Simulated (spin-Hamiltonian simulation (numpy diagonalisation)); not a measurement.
# Tl²⁺: spin levels against field

Levels of a spin Hamiltonian for Tl²⁺ (an ion with a single 6s electron) with the field along z. Spin S = 1/2; g = 1.9991; A(²⁰⁵Tl) = 114800 MHz.

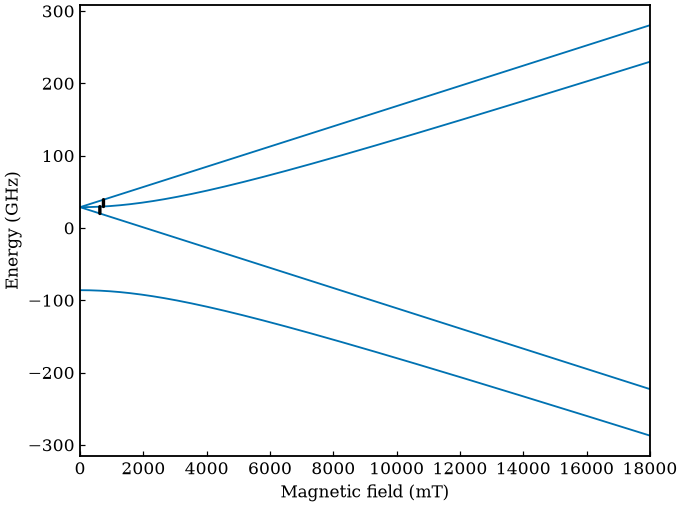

The diagram has 4 levels: 2S + 1 = 2 for the electron spin times 2I + 1 = 2 for the ²⁰⁵Tl nucleus. At zero field they fall into two groups, 115000 MHz apart. The splitting comes from the hyperfine coupling alone. Short strokes mark the allowed transitions at 9.4 GHz: 625.0 mT and 738.7 mT. Towards strong fields the slopes approach ±g μ_B/2h = ±14.0 GHz/T.

Values given without a source come from calculations.
